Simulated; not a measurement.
# Bands of ZrSe₂ along high-symmetry lines

A single layer of ZrSe₂ with a hexagonal cell, 3.4 Å from its lowest to its highest nuclei, with a = 3.706 Å in the plane. These bands were calculated with the PBE functional and spin–orbit coupling (a plane-wave cutoff of 420 eV and 9 × 9 × 1 k-points). Dots are the computed points. Zero is the top of the valence band.

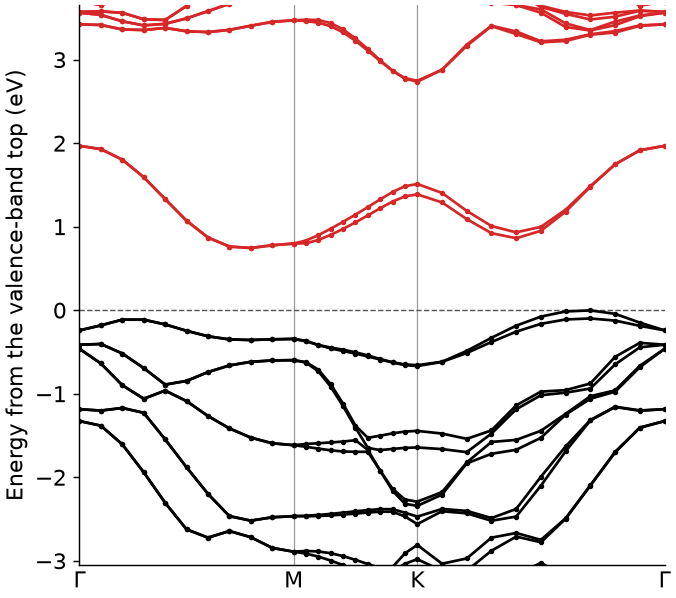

On the lines shown, the highest filled state is between Γ and K (about 30 % of the way from Γ), the lowest empty one between M and Γ (about 20 % of the way from M). The gap between them is 0.75 eV and indirect; the smallest vertical gap is 1.03 eV, between K and Γ (about 50 % of the way from K). Gaps from PBE tend to fall short of measured ones, often by a third or more.

```
point  highest filled (eV)  lowest empty (eV)  difference (eV)
    Γ                −0.24               1.97             2.21
    M                −0.34               0.80             1.14
    K                −0.66               1.39             2.05
```

The run (SCF and bands, PBE, spin-orbit, ZrSe2, 3 atoms, k-mesh 9×9×1, cutoff 420 eV) took 34 s on 4 threads of Arm Neoverse V2, shared host.
